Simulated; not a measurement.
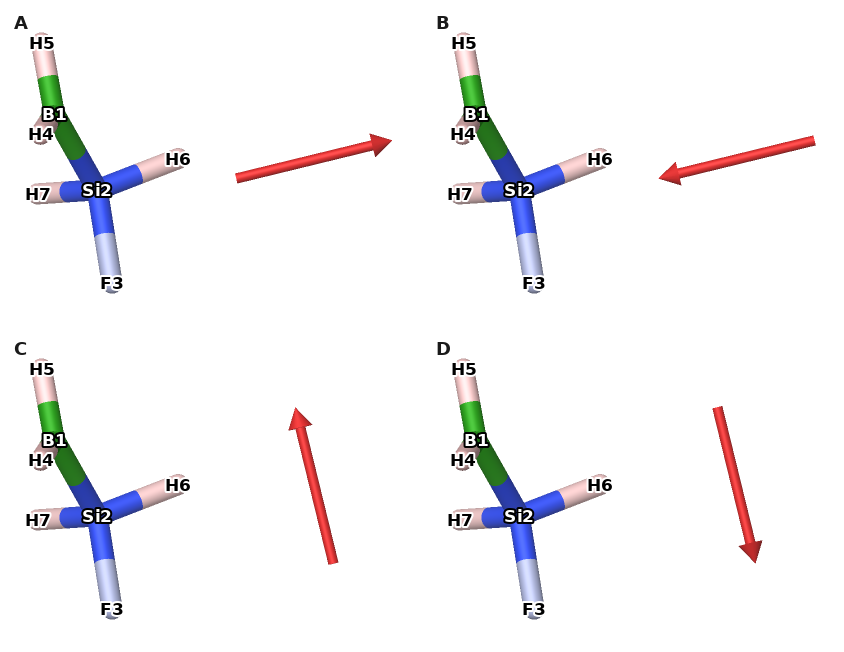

The same molecule four times, each with an arrow. The computed structure is the end point of a PBE0-D4/def2-TZVP optimisation. No frequency run is at hand to confirm it as a minimum. Level of theory: RKS PBE0-D4/def2-TZVP.

Question: Which arrow points along the dipole moment, from the negative to the positive end?

Answer: C. The dipole moment is 1.43 D; it points from the side of F3 to the side of H5 (the outermost atoms at the two ends).

Cost: a run of the PBE0-D4/def2-TZVP relaxation behind this (7 atoms in its input) took 53 s of wall time on 2 threads of Intel Xeon at 2.5 GHz. The host was shared, and the program was a development build.
